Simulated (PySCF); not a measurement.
**Atomic calculation, with input and output: N⁺**

System: N⁺, configuration 1s2 2s2 2p2, multiplicity 3.
Method: unrestricted PBE, x2c-TZVPPall plus 1 even-tempered diffuse shell per l, spin-free X2C-1e, Gaussian nucleus (PySCF).

Input:
```python
from pyscf import gto, scf, dft, mp, cc
import basis_set_exchange as bse
mol = gto.M(atom="N 0 0 0", charge=1, spin=2, symmetry="D2h",
            basis=gto.basis.parse(bse.get_basis("x2c-TZVPPall", elements=["N"], fmt="nwchem", augment_diffuse=1)),
            nucmod="G")
mf = dft.UKS(mol, xc="PBE").sfx2c1e()
mf.irrep_nelec = {'Ag': (2, 2), 'B1u': (1, 0), 'B2u': (1, 0)}
mf.kernel()
```

The script is an equivalent of what the driver set up; the driver started from orbitals of its own, so the log can be shorter than this script's would be, and it computed the properties (radii, ⟨L²⟩, response) afterwards. It held the occupations shell by shell, which the script's counts by irreducible representation don't always enforce.

The program's output (extracts):
```
damping factor = 0
level_shift factor = 0
DIIS = <class 'pyscf.scf.diis.CDIIS'>
diis_start_cycle = 1
diis_space = 10
diis_damp = 0
SCF conv_tol = 1e-09
SCF conv_tol_grad = None
number electrons alpha = 4  beta = 2
XC functionals = PBE
    J. P. Perdew, K. Burke, and M. Ernzerhof.,  Phys. Rev. Lett. 77, 3865 (1996)
    J. P. Perdew, K. Burke, and M. Ernzerhof.,  Phys. Rev. Lett. 78, 1396 (1997)
    J. P. Perdew, K. Burke, and M. Ernzerhof.,  Phys. Rev. Lett. 77, 3865 (1996)
    J. P. Perdew, K. Burke, and M. Ernzerhof.,  Phys. Rev. Lett. 78, 1396 (1997)
cycle= 1 E= -54.0217130047476  delta_E= -0.00407  |g|= 0.00808  |ddm|= 0.0793
cycle= 2 E= -54.0217367166729  delta_E= -2.37e-05  |g|= 0.00111  |ddm|= 0.00365
cycle= 3 E= -54.0217371719033  delta_E= -4.55e-07  |g|= 0.000388  |ddm|= 0.000916
cycle= 4 E= -54.0217372320289  delta_E= -6.01e-08  |g|= 1.25e-05  |ddm|= 0.000295
cycle= 5 E= -54.021737232063  delta_E= -3.41e-11  |g|= 5.44e-07  |ddm|= 5.21e-06
converged SCF energy = -54.021737232063  <S^2> = 2.0020156  2S+1 = 3.0013434
```

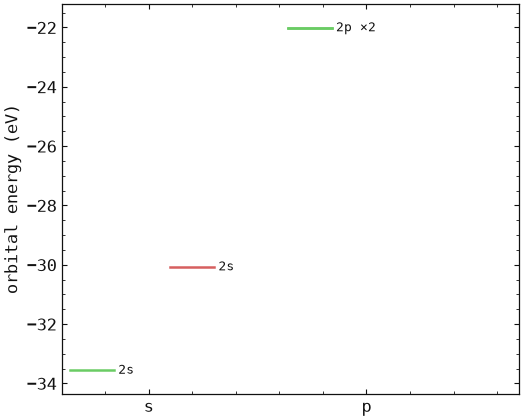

Figure 1. Orbital energies of the mean field, from the top down to −33.6 eV, by angular momentum, α spin at the left of each column and β at the right; ×n counts the orbitals under one label. The highest filled orbital is 2p α at −22.0 eV, the lowest empty one p α at −21.3 eV.

Results in brief:

- outcome: converged
- total energy: −54.021737 hartree
- ⟨S²⟩: 2.002
- ⟨L²⟩: 2.00
- SCF iterations: 5
- hardware: 1 CPU thread, shared host
